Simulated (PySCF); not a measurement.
# Run report: C₂H₃AuO, geometry relaxation

The run: geometry relaxation of C₂H₃AuO (Au(CO)Me), SMILES [CH3][Au]<-[C-]#[O+]. Method and program: PBE0-D3(BJ)/def2-SVP geometry optimisation, gas phase (PySCF 2.14.0).

It belongs to a series of runs on one base structure; here: anion: Cl to Me.

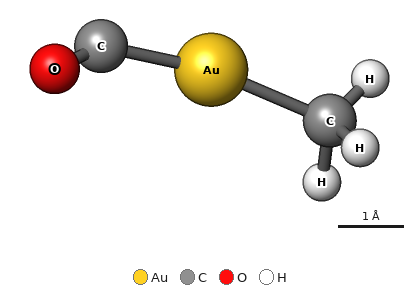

*The starting structure (ball-and-stick view, seen at a tilt). Sticks mark near contacts.*

Bond lengths as drawn: Au–C 1.88 to 2.05 Å, C–H 1.03 to 1.20 Å and C–O 1.12 Å.

Key numbers

- outcome: converged
- total energy: −288.692492 hartree
- dipole moment: 1.96 D
- point group: C3v
- hardware: 1 CPU thread, shared host
- wall time: 15 s
- peak memory: 0.35 GiB

Input file
```
{"job": {"xc": "PBE0", "basis": "def2-SVP", "d3": "d3bj", "grid": 1, "maxiter": 30, "shake": 0.03, "kind": "geom"}, "charge": 0, "multiplicity": 1}
Au     0.080270     0.385510     0.654300
C     -0.026330     0.305380     2.530620
O     -0.120510    -0.428710     3.376800
C      0.112550    -0.015700    -1.353620
H     -1.000090    -0.159880    -1.770890
H      0.526020    -0.933410    -1.568130
H      0.519940     0.744810    -1.937630
```

The first line tells a small driver script what to run in PySCF; the rest is the geometry in Å.

Command:
```bash
OMP_NUM_THREADS=1 python <driver script> task.json out
```

Log
```
step   0  E = -288.66837296  max force = 0.090741
step   1  E = -288.68715213  max force = 0.013526
step   2  E = -288.68906302  max force = 0.008665
step   3  E = -288.69087402  max force = 0.007917
step   4  E = -288.69195609  max force = 0.007403
step   5  E = -288.69245696  max force = 0.002136
step   6  E = -288.69248817  max force = 0.000558
step   7  E = -288.69249154  max force = 0.000223
optimisation converged
```

Trajectory as extended XYZ (Å, eV, eV/Å), 8 frames, from step=0 to step=7
```
7
Properties=species:S:1:pos:R:3:forces:R:3 step=0 energy=-7855.06653
Au    0.0803    0.3855    0.6543    0.0599   0.8398  -1.7492
C    -0.0263    0.3054    2.5306    0.0632  -0.1879  -0.1192
O    -0.1205   -0.4287    3.3768   -0.1516  -0.5009   1.9341
C     0.1125   -0.0157   -1.3536   -4.6661   0.1762   0.6385
H    -1.0001   -0.1599   -1.7709    1.9583   0.4861   1.0129
H     0.5260   -0.9334   -1.5681    1.5982  -2.5089  -0.5466
H     0.5199    0.7448   -1.9376    1.1380   1.6956  -1.1706
7
Properties=species:S:1:pos:R:3:forces:R:3 step=1 energy=-7855.57754
Au    0.0505    0.3781    0.6124    0.0662   0.0881  -0.1400
C    -0.0277    0.2492    2.5796   -0.0531  -0.6955  -0.0403
O    -0.1130   -0.3803    3.5216    0.0291   0.5161   0.0330
C     0.0688   -0.0257   -1.4026   -0.4153  -0.0354  -0.0610
H    -0.9707   -0.1254   -1.7627   -0.0044   0.0583   0.0864
H     0.5571   -0.9856   -1.6312    0.2017   0.0972   0.0680
H     0.5269    0.7876   -1.9856    0.1758  -0.0288   0.0539
7
Properties=species:S:1:pos:R:3:forces:R:3 step=2 energy=-7855.62953
Au    0.0374    0.3359    0.5940    0.0154  -0.0073   0.2028
C    -0.0333    0.2145    2.5682   -0.0309  -0.4456  -0.0490
O    -0.1122   -0.3214    3.5655    0.0256   0.3739  -0.0527
C     0.0522   -0.0309   -1.4143    0.1774   0.0481  -0.1088
H    -0.9789   -0.1158   -1.7806   -0.1234  -0.0150  -0.0780
H     0.5790   -0.9758   -1.6402   -0.0412   0.1354   0.0390
H     0.5476    0.7915   -1.9612   -0.0228  -0.0896   0.0467
7
Properties=species:S:1:pos:R:3:forces:R:3 step=3 energy=-7855.67881
Au    0.0160    0.2367    0.5919   -0.0506  -0.1303   0.1816
C    -0.0447    0.1490    2.5685    0.0017  -0.1012  -0.1785
O    -0.1089   -0.2002    3.6436    0.0167   0.1327   0.0114
C     0.0394   -0.0355   -1.4370    0.4071   0.1493   0.0816
H    -0.9835   -0.1010   -1.8336   -0.0051  -0.0387  -0.0913
H     0.6022   -0.9556   -1.6800   -0.1990   0.0521  -0.0113
H     0.5715    0.8047   -1.9219   -0.1708  -0.0639   0.0065
7
Properties=species:S:1:pos:R:3:forces:R:3 step=4 energy=-7855.70826
Au   -0.0003    0.1227    0.5947   -0.0506  -0.1028   0.1278
C    -0.0519    0.0880    2.5640    0.0100   0.0264  -0.2075
O    -0.0981   -0.0730    3.6819   -0.0055   0.0208   0.1440
C     0.0386   -0.0377   -1.4429    0.3807   0.1228   0.1066
H    -0.9747   -0.0870   -1.8618   -0.0595  -0.0332  -0.0938
H     0.6060   -0.9408   -1.7261   -0.1440  -0.0131  -0.0529
H     0.5722    0.8258   -1.8784   -0.1311  -0.0210  -0.0242
7
Properties=species:S:1:pos:R:3:forces:R:3 step=5 energy=-7855.72189
Au   -0.0104    0.0111    0.6046   -0.0225  -0.0372  -0.0224
C    -0.0663    0.0380    2.5666    0.0028   0.0368  -0.0967
O    -0.1005    0.0514    3.6965   -0.0029  -0.0111   0.1098
C     0.0516   -0.0421   -1.4412    0.0721   0.0360   0.0485
H    -0.9600   -0.0773   -1.8766    0.0159  -0.0090   0.0048
H     0.6092   -0.9299   -1.7803   -0.0333  -0.0231  -0.0334
H     0.5683    0.8470   -1.8382   -0.0322   0.0076  -0.0105
7
Properties=species:S:1:pos:R:3:forces:R:3 step=6 energy=-7855.72274
Au   -0.0080    0.0002    0.6051   -0.0097  -0.0058  -0.0053
C    -0.0684    0.0374    2.5670    0.0008   0.0105  -0.0015
O    -0.1036    0.0605    3.6976   -0.0005  -0.0039   0.0085
C     0.0566   -0.0431   -1.4397    0.0287   0.0029   0.0145
H    -0.9568   -0.0777   -1.8702   -0.0128  -0.0035   0.0008
H     0.6075   -0.9302   -1.7918   -0.0045  -0.0030  -0.0142
H     0.5645    0.8508   -1.8366   -0.0020   0.0028  -0.0029
7
Properties=species:S:1:pos:R:3:forces:R:3 step=7 energy=-7855.72283
Au   -0.0069   -0.0017    0.6054   -0.0005   0.0019  -0.0012
C    -0.0691    0.0385    2.5676   -0.0018   0.0004   0.0115
O    -0.1051    0.0618    3.6982    0.0009  -0.0002  -0.0108
C     0.0587   -0.0437   -1.4394   -0.0058  -0.0054  -0.0023
H    -0.9566   -0.0782   -1.8669    0.0031   0.0001   0.0047
H     0.6072   -0.9303   -1.7968    0.0015   0.0027  -0.0022
H     0.5637    0.8516   -1.8367    0.0025   0.0005   0.0004
```

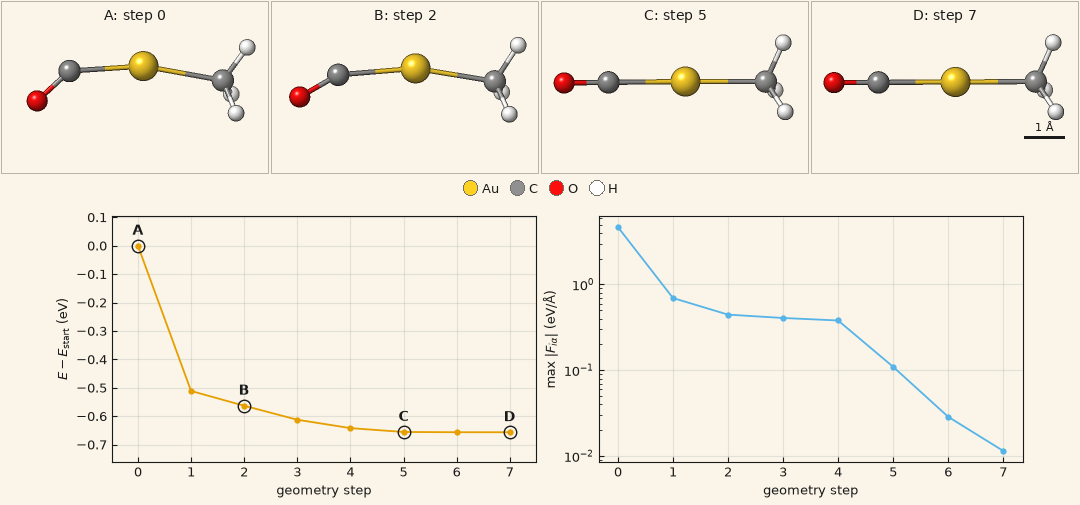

*Frames of the relaxation (ball-and-stick view, seen at a tilt) above the curves, on which the letters mark them (steps are counted from 0).*

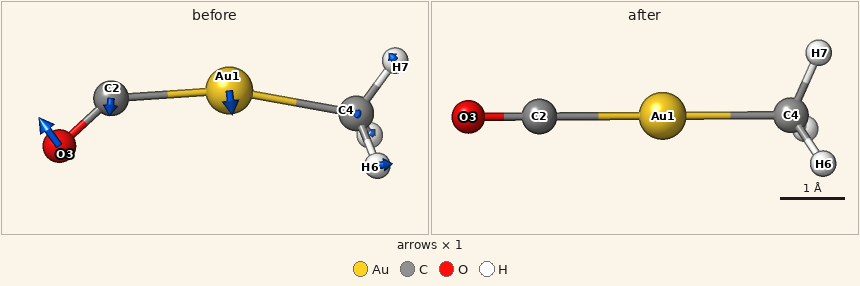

*Before (left) and after (right) the relaxation, at one scale (ball-and-stick view, seen at a tilt). The blue arrows give the displacements, at true length.*

Over 7 geometry steps the energy falls by 0.656 eV. The largest force component goes from 4.7 to 0.011 eV/Å. O3 moves most after the best rigid fit: 0.57 Å. By element the largest moves are O 0.57 Å, Au 0.40 Å, C 0.29 Å, H 0.25 Å. Among the contacts that change: C4–H5 1.197 → 1.102 Å, Au1–C2 1.881 → 1.964 Å, C4–H6 1.029 → 1.102 Å, C4–H7 1.042 → 1.102 Å. Among the angles that change: Au1–C2–O3 141.6° → 180.0°, C2–Au1–C4 166.1° → 180.0°, H5–C4–H6 101.1° → 107.9°. (Atoms are counted from 1 in the order of the input.)

Hardware used: one thread of AMD EPYC 9R45. The machine was shared with other jobs.
